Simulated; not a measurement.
# 1T-TaO2 bilayer (AB) in a perpendicular field

Wanted: the out-of-plane response of the 1T-TaO2 bilayer (AB). A positive field points along +c.

Program: an electronic-structure code. Level of theory: plane-wave DFT, LDA, built-in PAW. Results are calculated unless marked as measured.

### 1. The structure

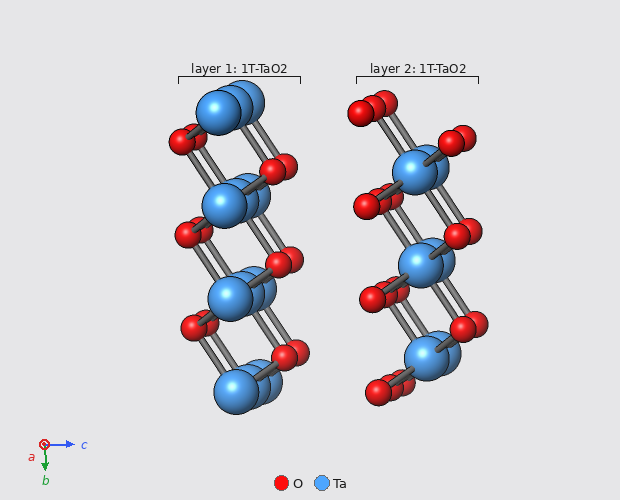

The starting structure, seen from the side, with the c axis across the page (oxygen red, tantalum blue). 2×3×1 cells are drawn. Bonds to atoms that aren't drawn are left out. Some periodic images of atoms are drawn too.

The cell holds 6 atoms: 4 O and 2 Ta. Cell: a = 3.184 Å, b = 3.184 Å, c = 25.805 Å, α = 90.0°, β = 90.0°, γ = 120.0°. Regions: layer 1: 1T-TaO2, 3 atoms (2 O and 1 Ta); layer 2: 1T-TaO2, 3 atoms (2 O and 1 Ta). Vacuum lies along c.

### 2. Relaxing the slab

The starting cell is a guess, so the in-plane lattice and the atoms are relaxed first, with the slab cut off from its images along the normal. The program lengthens the vector along the normal by itself, so c and the volume that it reports differ from the typed ones.

Input file input.yaml:

```yaml
crystal:
  lattice:
    - [3.18449, 0.0, 0.0]
    - [-1.592245, 2.7578492381, 0.0]
    - [0.0, 0.0, 25.805139313]
  atoms:
    - { symbol: O, position: [0.6666666667, 0.3333333333, 0.3487677354] }
    - { symbol: Ta, position: [0.0, 0.0, 0.396288689] }
    - { symbol: O, position: [0.3333333333, 0.6666666667, 0.4438096426] }
    - { symbol: O, position: [0.0, 0.0, 0.5561903574] }
    - { symbol: Ta, position: [0.3333333333, 0.6666666667, 0.603711311] }
    - { symbol: O, position: [0.6666666667, 0.3333333333, 0.6512322646] }
  periodic: [true, true, false]
kpoints:
  mp_grid: { grid: [12, 12, 1] }
hamiltonian:
  xc: lda
scf:
  occupations: { method: fermi_dirac, width: 0.05 }
  convergence: { dr2_threshold: 1.0e-09 }
relax:
  f_tol: 0.004
  max_steps: 90
  cell: {}
output:
  write_potential: true
  write_density: true
  volumetric_format: npy
```

On the command line:

```sh
> dft run input.yaml --threads 2 --pin off --max-ram 3072MiB --backend cpu --events-out ev --progress --plain --runs-dir out
```

Numbers of over 12 decimals in the logs are rounded to 6 here.

The program printed:

```text
Warning: crystal.periodic: the lattice vector that does not repeat stood 0.000° off the slab's normal, 25.805 Å along it as the deck builds it. The run solves the slab on a vector along the normal, 39.410 Å long, with every atom where it was (on the deck's vector they left 18.00 Å outside them, and the widest stretch free of ions among them is 2.90 Å). A fractional position that the run reports is one of the run's ce [...]
Warning: relax.cell: scf.convergence.dr2_threshold = 1e-9 eV is looser than the 1.8926072448e-10 eV advised for a relaxation that steers and ends on the stress (1e-10 eV for each atom of the cell: 6, times the square of relax.cell.stress_2d_tol = 0.05 N/m over 17.8 Å (the atoms' height at the walk's start and 5 Å past either face), 2.808e-2 GPa, over a crystal's default 0.05). What an SCF threshold leaves in a stress goes as its square root, and in the free energy as the threshold itself, and one threshold admits the most on a small cell: [figures from the program's tests cut] Set scf.convergence.dr2_threshold to 1.8926072448e-10 eV or tighter. [rest of the remark cut]
crystal.periodic: the lattice vector that does not repeat stood 0.000° off the slab's normal, 25.805 Å along it as the deck builds it. The run solves the slab on a vector along the normal, 39.410 Å long, with every atom where it was (on the deck's vector they left 18.00 Å outside them, and the widest stretch free of ions among them is 2.90 Å). A fractional position that the run reports is one of the run's cell, which [...]
Engine: dft, aarch64-unknown-linux-gnu
Pseudopotentials: kind: paw
Pseudopotential: O, paw, valence charge 6, recommended cutoff 420 eV (normal), O.paw
Pseudopotential: Ta, paw, valence charge 13, recommended cutoff 420 eV (normal), Ta.paw
Functional definition: SPW92
  exchange = slater_x
  correlation = pw_c
Crystal: 6 atoms, lattice volume = 346.115 Å³
Basis set: ecut = 420 eV, 6815 PW (Γ)
Bands: 31, of which v1, the nominal top of the filled ones, is band 25 counted from 1 (24 counted from 0)
Symmetry: 12 space group operations
Space group: P-3m1 (ITA 164), of the structure as read, at distance tolerance 7.0e-5 Å
k-points: 19 of 144
Non-local potential: O, projectors of the file, l = 0: 2, l = 1: 2, l = 2: 1
Non-local potential: Ta, projectors of the file, l = 0: 3, l = 1: 2, l = 2: 2, l = 3: 1
PAW form: soft (Blöchl's): semilocal exchange-correlation on the pseudo side does not see the compensation charge
PAW frozen core: O, regenerated for the run's functional, and the local potential with it (the file was generated under x = pbe(κ = 0.804, μ = 0.219515), c = pbe(β = 0.066725))
PAW frozen core: Ta, regenerated for the run's functional, and the local potential with it (the file was generated under x = pbe(κ = 0.804, μ = 0.219515), c = pbe(β = 0.066725))
PAW one-centre angular grid: O, 110 points (default); XC on 64 Gauss nodes
PAW one-centre angular grid: Ta, 590 points (default); XC on 64 Gauss nodes
Initial density: superposition of atomic densities (neutral atoms: chi_scale 0, normalization atom), corrected by the library's trained network
Initial wavefunctions: pseudopotential atomic-orbital guess
Functional: x = slater, c = lda
SCF iter   1: F=—  HF=-21588.036249 eV  |F-HF|=—  |Δ(HF+E_count)|=         —  Δρ=1.10e-2  dr2=4.81e-1  ethr=1.77e-3  ⟨swp⟩=11.9  Hψ=4118  notcnv=0  defer=4
preconditioner: auto → LDOS  [metal: Δε(μ)=0.032 eV  Ē_g=9.408 eV  σ=0.050 eV  W_gap=0.16  n_scr=24 (ndim 8)  ℏωp=11.6 eV  f_vac=0.734  D(μ)=4.98/eV (n_scr^D=20)  β→1.0]
SCF iter   2: F=—  HF=-21587.959297 eV  |F-HF|=—  |Δ(HF+E_count)|=   7.70e-2  Δρ=4.07e-3  dr2=3.12e-2  ethr=9.61e-4  ⟨swp⟩=3.3  Hψ=1301  notcnv=0  defer=6
SCF iter   3: F=—  HF=-21587.951243 eV  |F-HF|=—  |Δ(HF+E_count)|=   8.05e-3  Δρ=1.74e-3  dr2=1.10e-2  ethr=6.25e-5  ⟨swp⟩=3.4  Hψ=1342  notcnv=0  defer=6
SCF iter   4: F=—  HF=-21587.949643 eV  |F-HF|=—  |Δ(HF+E_count)|=   1.60e-3  Δρ=6.82e-4  dr2=2.04e-3  ethr=2.20e-5  ⟨swp⟩=3.1  Hψ=1084  notcnv=0  defer=6
SCF iter   5: F=—  HF=-21587.949396 eV  |F-HF|=—  |Δ(HF+E_count)|=   2.47e-4  Δρ=1.42e-4  dr2=9.17e-5  ethr=4.08e-6  ⟨swp⟩=3.6  Hψ=1135  notcnv=0  defer=6
SCF iter   6: F=—  HF=-21587.949395 eV  |F-HF|=—  |Δ(HF+E_count)|=   1.12e-6  Δρ=2.55e-5  dr2=2.72e-6  ethr=1.83e-7  ⟨swp⟩=3.5  Hψ=1301  notcnv=0  defer=6
SCF iter   7: F=—  HF=-21587.949264 eV  |F-HF|=—  |Δ(HF+E_count)|=   1.31e-4  Δρ=3.32e-6  dr2=2.65e-8  ethr=5.44e-9  ⟨swp⟩=3.5  Hψ=1331  notcnv=0  defer=6
SCF iter   8: F=—  HF=-21587.949264 eV  |F-HF|=—  |Δ(HF+E_count)|=   1.05e-8  Δρ=1.37e-6  dr2=4.69e-9  ethr=5.31e-11  ⟨swp⟩=4.6  Hψ=1736  notcnv=0  defer=6
SCF iter   9: F=-21587.949264 eV  HF=-21587.949264 eV  |F-HF|=6.55e-11  |Δ(HF+E_count)|=  4.73e-11  Δρ=2.28e-7  dr2=1.19e-10  ethr=2.00e-12  ⟨swp⟩=13.4  Hψ=5335  notcnv=0
SCF 1 converged in 9 iterations: F = -21587.949264 eV  dr2 = 1.19e-10
  greatest PAW one-centre occupation: 1.000 electrons in one spin orbital (limit 2), on the Ta atom at site 4 (counted from 0), in its partial waves of l = 0
relax step   1: F+E_penalty+E_count = -21587.94926385 eV  Δ(F+E_penalty+E_count) = +0.000e0 eV  max|allowed force component| = 3.400e0 eV/Å  Δτ_max = 0.0000 Å  P = -37.586 N/m  Ω = 346.115 Å³  fix = [c, alpha, beta]  reactions: c -0.000 N/m  (9 SCF iters, accepted)
Crystal: 6 atoms, lattice volume = 323.667 Å³
Basis set: ecut = 420 eV, 6275 PW (Γ)
Initial density: handed on by an earlier stage of this run
Initial wavefunctions: those handed on with the density
iter 1 solved again at ethr=2.53e-3 eV; its pass at ethr=3.10e-3 eV (dr2=1.27e0 eV) is discarded
SCF iter   1: F=—  HF=-21590.616591 eV  |F-HF|=—  |Δ(HF+E_count)|=         —  Δρ=2.11e-2  dr2=1.27e0  ethr=2.53e-3  ⟨swp⟩=1.5  Hψ=5222  notcnv=0
preconditioner: auto → LDOS  [metal: Δε(μ)=0.023 eV  Ē_g=11.125 eV  σ=0.050 eV  W_gap=0.11  n_scr=24 (ndim 8)  ℏωp=12.0 eV  f_vac=0.740  D(μ)=6.52/eV (n_scr^D=22)  β→1.0]
SCF iter   2: F=—  HF=-21590.219416 eV  |F-HF|=—  |Δ(HF+E_count)|=   3.97e-1  Δρ=1.23e-2  dr2=2.71e-1  ethr=2.53e-3  ⟨swp⟩=5.1  Hψ=1420  notcnv=0
SCF iter   3: F=—  HF=-21590.143159 eV  |F-HF|=—  |Δ(HF+E_count)|=   7.63e-2  Δρ=1.42e-3  dr2=1.14e-2  ethr=5.43e-4  ⟨swp⟩=3.8  Hψ=1446  notcnv=0  defer=6
SCF iter   4: F=—  HF=-21590.142024 eV  |F-HF|=—  |Δ(HF+E_count)|=   1.14e-3  Δρ=5.64e-4  dr2=1.50e-3  ethr=2.27e-5  ⟨swp⟩=3.4  Hψ=1404  notcnv=0  defer=6
SCF iter   5: F=—  HF=-21590.141832 eV  |F-HF|=—  |Δ(HF+E_count)|=   1.93e-4  Δρ=2.64e-4  dr2=2.20e-4  ethr=3.01e-6  ⟨swp⟩=3.2  Hψ=1272  notcnv=0  defer=6
[...]
SCF iter  10: F=-21590.326890 eV  HF=-21590.326890 eV  |F-HF|=4.00e-11  |Δ(HF+E_count)|=  1.42e-10  Δρ=2.25e-7  dr2=2.16e-10  ethr=2.00e-12  ⟨swp⟩=14.2  Hψ=5456  notcnv=0
SCF 3 converged in 10 iterations: F = -21590.326890 eV  dr2 = 2.16e-10
relax step   3: F+E_penalty+E_count = -21590.32689006 eV  Δ(F+E_penalty+E_count) = -1.852e-1 eV  max|allowed force component| = 1.198e-1 eV/Å  Δτ_max = 0.1903 Å  P = +1.660 N/m  Ω = 305.253 Å³  energy of the carried Pulay correction = +5.513e-2 eV  fix = [c, alpha, beta]  reactions: c +0.000 N/m  (10 SCF iters, accepted)
[... from here on, the SCF cycles and remarks between the steps are left out ...]
relax step   4: F+E_penalty+E_count = -21590.35678024 eV  Δ(F+E_penalty+E_count) = -2.989e-2 eV  max|allowed force component| = 1.116e-1 eV/Å  Δτ_max = 0.1923 Å  P = +0.100 N/m  Ω = 306.038 Å³  energy of the carried Pulay correction = +5.400e-2 eV  fix = [c, alpha, beta]  reactions: c +0.000 N/m  (9 SCF iters, accepted)
relax step   5: F+E_penalty+E_count = -21590.35445238 eV  Δ(F+E_penalty+E_count) = +2.328e-3 eV  max|allowed force component| = 1.385e-1 eV/Å  Δτ_max = 0.1950 Å  P = +0.794 N/m  Ω = 307.765 Å³  energy of the carried Pulay correction = +5.154e-2 eV  fix = [c, alpha, beta]  reactions: c +0.000 N/m  (9 SCF iters, accepted)
relax step   6: F+E_penalty+E_count = -21590.36300338 eV  Δ(F+E_penalty+E_count) = -8.551e-3 eV  max|allowed force component| = 3.328e-3 eV/Å  Δτ_max = 0.0800 Å  P = -0.231 N/m  Ω = 308.651 Å³  energy of the carried Pulay correction = +5.028e-2 eV  fix = [c, alpha, beta]  reactions: c -0.000 N/m  (8 SCF iters, accepted)
relax step   7: F+E_penalty+E_count = -21590.36360734 eV  Δ(F+E_penalty+E_count) = -6.040e-4 eV  max|allowed force component| = 2.681e-3 eV/Å  Δτ_max = 0.0032 Å  P = +0.018 N/m  Ω = 308.273 Å³  energy of the carried Pulay correction = +5.081e-2 eV  fix = [c, alpha, beta]  reactions: c +0.000 N/m  (6 SCF iters, accepted)
relax step   8: F+E_penalty+E_count = -21590.33819810 eV  Δ(F+E_penalty+E_count) = +2.541e-2 eV  max|allowed force component| = 5.586e-4 eV/Å  Δτ_max = 0.0000 Å  P = -0.717 N/m  Ω = 308.273 Å³  fix = [c, alpha, beta]  reactions: c -0.000 N/m  stress off target by 7.17e-1 N/m on what of the cell is left free  SCF on the basis re-selected at this cell (its energy is not comparable with the rows above)  (7 SCF iters)
relax step   9: F+E_penalty+E_count = -21590.34045327 eV  Δ(F+E_penalty+E_count) = -2.255e-3 eV  max|allowed force component| = 4.885e-3 eV/Å  Δτ_max = 0.0085 Å  P = +0.006 N/m  Ω = 307.091 Å³  energy of the carried Pulay correction = +1.575e-3 eV  fix = [c, alpha, beta]  reactions: c +0.000 N/m  (7 SCF iters, accepted)
relax step  10: F+E_penalty+E_count = -21590.34046800 eV  Δ(F+E_penalty+E_count) = -1.473e-5 eV  max|allowed force component| = 1.594e-4 eV/Å  Δτ_max = 0.0017 Å  P = -0.000 N/m  Ω = 307.083 Å³  energy of the carried Pulay correction = +1.585e-3 eV  fix = [c, alpha, beta]  reactions: c -0.000 N/m  (6 SCF iters, accepted)
iter 1 solved again at ethr=9.33e-8 eV; its pass at ethr=3.10e-3 eV (dr2=4.66e-5 eV) is discarded
SCF iter   1: F=—  HF=-21590.338782 eV  |F-HF|=—  |Δ(HF+E_count)|=         —  Δρ=2.22e-5  dr2=2.32e-7  ethr=9.33e-8  ⟨swp⟩=7.5  Hψ=7750  notcnv=0
SCF iter   2: F=—  HF=-21590.338839 eV  |F-HF|=—  |Δ(HF+E_count)|=   5.66e-5  Δρ=8.46e-6  dr2=1.30e-7  ethr=4.64e-10  ⟨swp⟩=4.6  Hψ=1881  notcnv=0
SCF iter   3: F=—  HF=-21590.338839 eV  |F-HF|=—  |Δ(HF+E_count)|=   3.35e-8  Δρ=1.11e-6  dr2=1.55e-9  ethr=2.59e-10  ⟨swp⟩=2.8  Hψ=1092  notcnv=0
SCF iter   4: F=-21590.338839 eV  HF=-21590.338839 eV  |F-HF|=3.46e-10  |Δ(HF+E_count)|=  7.02e-10  Δρ=2.84e-7  dr2=2.66e-10  ethr=2.00e-12  ⟨swp⟩=22.8  Hψ=6550  notcnv=0
SCF 11 converged in 4 iterations: F = -21590.338839 eV  dr2 = 2.66e-10
relax step  11: F+E_penalty+E_count = -21590.33883882 eV  Δ(F+E_penalty+E_count) = +1.629e-3 eV  max|allowed force component| = 2.164e-4 eV/Å  Δτ_max = 0.0000 Å  P = -0.028 N/m  Ω = 307.083 Å³  fix = [c, alpha, beta]  reactions: c -0.000 N/m  stress off target by 2.85e-2 N/m on what of the cell is left free  SCF on the basis re-selected at this cell (its energy is not comparable with the rows above)  (4 SCF iters)
basis re-selected at this cell: Δ(F+E_penalty+E_count) = +1.629e-3 eV, ΔP = -0.028 N/m vs the last step (what re-selecting the basis moved, of the pressure what is left beyond the Pulay correction that the steps carried, after the strain that the cell walked since its last selection, with what the two solves' SCF thresholds leave and, on support functions, any second-order correction that the steps lacked; it is no m [...]
WARN: The output density's exchange-correlation potential varies sharply where the density is thin. Do not read a vacuum level from v_tot or v_xc, or from such a field of the output density. On a cell that repeats whose density bears no net charge and no dipole along the vacuum's axis use v_es (v_loc + v_h of the components); under efield.dipole_correction with no amplitude use v_es + v_field, which holds any externa [...]
SCF converged after 4 iterations
Free energy (F): -21590.338839 eV
Harris-Foulkes:  -21590.338839 eV  (|F-HF|=3.46e-10)
Internal energy: -21590.305372 eV  (E = F + TS)
E sigma→0 (E₀):  -21590.322105 eV
Entropy (-TS):   -0.033467 eV (-5.578 meV/atom)
Fermi energy:    -5.347087 eV
--- Per-component energies (eV) ---
  E_band       = -1293.151016
  E_kinetic    = 1431.836833
  E_local      = -207815.079675  (includes V_loc(G=0)·N_el)
  E_nonlocal   = 240.041243
  E_hartree    = 103007.097745
  E_xc         = -723.255811
  E_vxc        = -780.416258  (∫ρ·V_xc dr)
  E_paw        = -16886.784501  (= ΣΔE_a)
  E_vpaw       = -383.738939  (= ΣTr[D̂ρ^β])
  E_aug_tail   = 0.010374  (compensation charges beyond the density's cutoff)
  E_ewald      = 99154.922928
  E_core_change = 0.905492  (= ΣΔE_core)
  E_smearing   = -0.033467  (= −TS)
  E_closure    = -0.000000  (closes the sum)
  Σ components = -21590.338839   (vs F -21590.338839, Δ=0.00e0)
--- Forces (eV/Å), atoms counted from 1 ---
  atom   1  O      0.00000000     0.00000000    -0.00000591
  atom   2  Ta    -0.00000000    -0.00000000    -0.00017095
  atom   3  O     -0.00000000    -0.00000000    -0.00021638
  atom   4  O     -0.00000000     0.00000000     0.00021638
  atom   5  Ta    -0.00000000     0.00000000     0.00017095
  atom   6  O      0.00000000    -0.00000000     0.00000591
  max |Σ_I F_I| component: 5.78e-19 eV/Å
--- 2D stress c σ (N/m, compression-positive) ---
       -0.028454       0.000000      -0.000000
        0.000000      -0.028454       0.000000
       -0.000000       0.000000      -0.000000
  P = ½ c Tr σ = -0.0285 N/m
--- Band table (eV; the first three rows and the last of 19) ---
  k-point 0: bands = [... 21 lower, -9.5504, -9.4806, -9.4806, -5.2399, -5.2399, -5.2058, -5.2058, -3.7365, ... 2 higher]
  k-point 1: bands = [... 21 lower, -9.7006, -9.6197, -9.4428, -5.2663, -5.2492, -5.0289, -4.9886, -3.7032, ... 2 higher]
  k-point 2: bands = [... 21 lower, -9.9187, -9.8170, -9.3134, -5.4428, -5.3484, -4.5053, -4.4592, -3.6252, ... 2 higher]
  k-point 18: bands = [... 21 lower, -10.8818, -10.1218, -10.1218, -4.4527, -4.4527, -3.8201, -3.7821, -3.7612, ... 2 higher]
  the weakly bound empty levels are not read free of the cell's end (no_gap_told)
--- Relaxed structure (9 steps of the walk, 9 accepted, 2 SCFs on fresh bases) ---
  F+E_penalty+E_count = -21590.33883882 eV   max|allowed force component| = 2.164e-4 eV/Å   (the final SCF, on the basis selected at the relaxed cell)
  cell:  # Å, volume = 307.0830 Å³
    - [2.999562, 0.0, 0]
    - [-1.499781, 2.597697, 0]
    - [0, 0, 39.410279]
  atoms:
    - { symbol: O, position: [0.666667, 0.333333, 0.242009] }
    - { symbol: Ta, position: [1.660296955501891e-17, 0, 0.269948] }
    - { symbol: O, position: [0.333333, 0.666667, 0.297782] }
    - { symbol: O, position: [-1.1396294737643256e-17, 0, 0.357000] }
    - { symbol: Ta, position: [0.333333, 0.666667, 0.384834] }
    - { symbol: O, position: [0.666667, 0.333333, 0.412773] }
```

The job ended after 3.6 min (2 threads of Arm Neoverse N1, shared host; peak memory 0.58 GiB; 6.8 min of CPU time).

The steps of the relaxation:

| step | energy less that of the first step (eV) | largest force component (eV/Å) | volume (Å³) |
| --- | --- | --- | --- |
| 1 | 0.0000 | 3.4001 | 346.11 |
| 2 | -2.1924 | 0.3792 | 323.67 |
| 3 | -2.3776 | 0.1198 | 305.25 |
| 4 | -2.4075 | 0.1116 | 306.04 |
| 5 | -2.4052 | 0.1385 | 307.76 |
| 6 | -2.4137 | 0.0033 | 308.65 |
| 7 | -2.4143 | 0.0027 | 308.27 |
| 8* | -2.3889 | 0.0006 | 308.27 |
| 9 | -2.3912 | 0.0049 | 307.09 |
| 10 | -2.3912 | 0.0002 | 307.08 |
| 11* | -2.3896 | 0.0002 | 307.08 |

Relaxation steps marked * repeat the geometry before them on a plane-wave basis chosen anew for their cell, so energy and pressure can jump there.

Forces are held to the 12 operations that the run works with; a distortion that breaks them can't arise in this run.

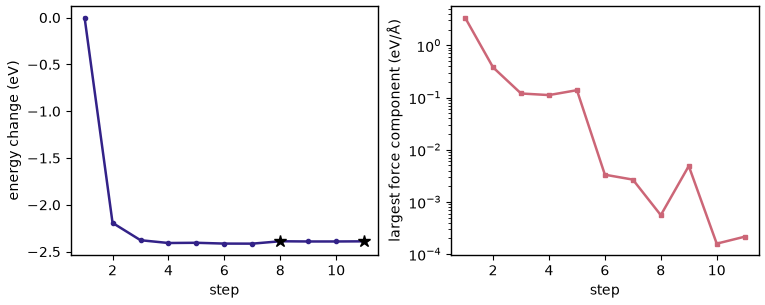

Energy and largest force along the relaxation. Stars mark steps on a basis chosen anew.

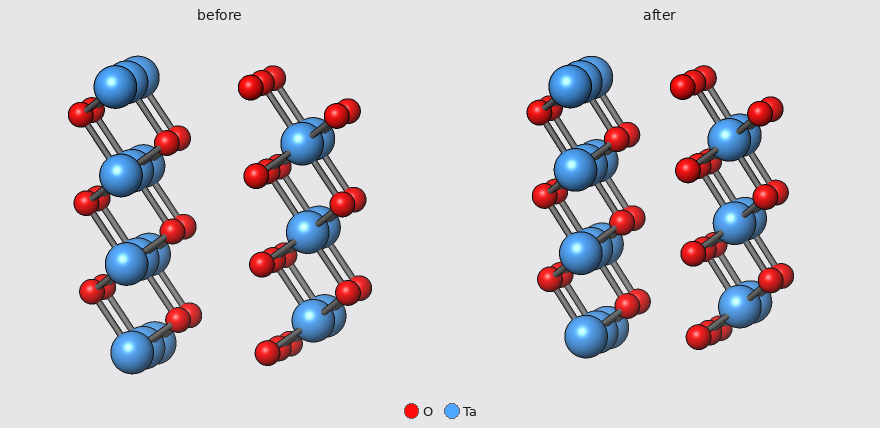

Before and after, at one scale. Bonds to atoms that aren't drawn are left out.

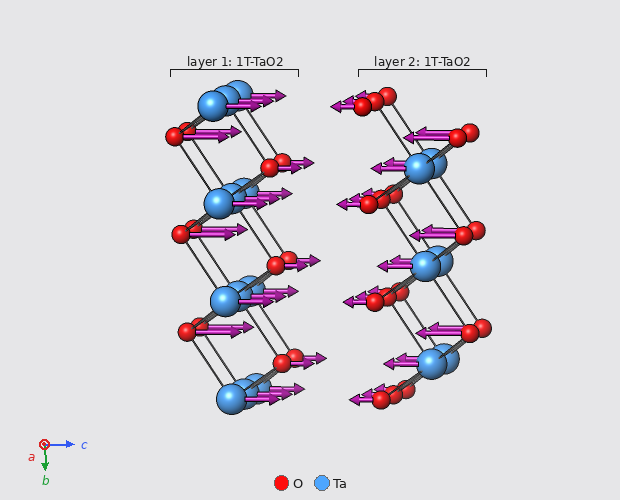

Displacements in the relaxation, exaggerated, measured against the changing cell; the longest in the cell stands for 0.54 Å. Bonds to atoms that aren't drawn are left out. 2×3×1 cells are drawn. Some periodic images of atoms are drawn too.

| cell as run | before | after | change |
| --- | --- | --- | --- |
| a (Å) | 3.184 | 3.000 | -5.8 % |
| b (Å) | 3.184 | 3.000 | -5.8 % |

The atoms that moved most (Å, along periodic axes as changes of fractional coordinates times the final cell, across vacuum about the mean position):

| atom | dx | dy | dz | length |
| --- | --- | --- | --- | --- |
| O6 | 0.000 | 0.000 | -0.538 | 0.538 |
| O1 | 0.000 | 0.000 | 0.538 | 0.538 |
| Ta5 | 0.000 | 0.000 | -0.412 | 0.412 |
| Ta2 | 0.000 | 0.000 | 0.412 | 0.412 |
| O3 | 0.000 | 0.000 | 0.283 | 0.283 |
| O4 | 0.000 | 0.000 | -0.283 | 0.283 |

Final coordinates:

```cif
data_structure
_symmetry_space_group_name_H-M 'P 1'
_symmetry_Int_Tables_number 1
_cell_length_a 2.9996
_cell_length_b 2.9996
_cell_length_c 39.4103
_cell_angle_alpha 90.000
_cell_angle_beta 90.000
_cell_angle_gamma 120.000
_cell_volume 307.08
loop_
_atom_site_label
_atom_site_type_symbol
_atom_site_fract_x
_atom_site_fract_y
_atom_site_fract_z
_atom_site_occupancy
O1 O 0.66667 0.33333 0.24201 1
Ta2 Ta 0.00000 0.00000 0.26995 1
O3 O 0.33333 0.66667 0.29778 1
O4 O 0.00000 0.00000 0.35700 1
Ta5 Ta 0.33333 0.66667 0.38483 1
O6 O 0.66667 0.33333 0.41277 1
```

This step gave:

```
energy at zero smearing : -21590.3221 eV
```

The lattice constant a goes from 3.184 to 3.000 Å.

(Part 1 of 3 ends here.)

[Logs are printed without paths, hosts, clocks, repeated set-up lines and the standing remarks that a program may print on its own settings, such as how far it seeks lower states.]

[Hosts, paths, dates, database ids (printed as entryN), source tags and the programs' standing remarks are cut or masked in the printed files.]

[Maps of the electrostatic potential energy from the program leave out the sawtooth potential of an applied field or a dipole correction, so their vacuum need not be flat; planar profiles and work functions include it.]
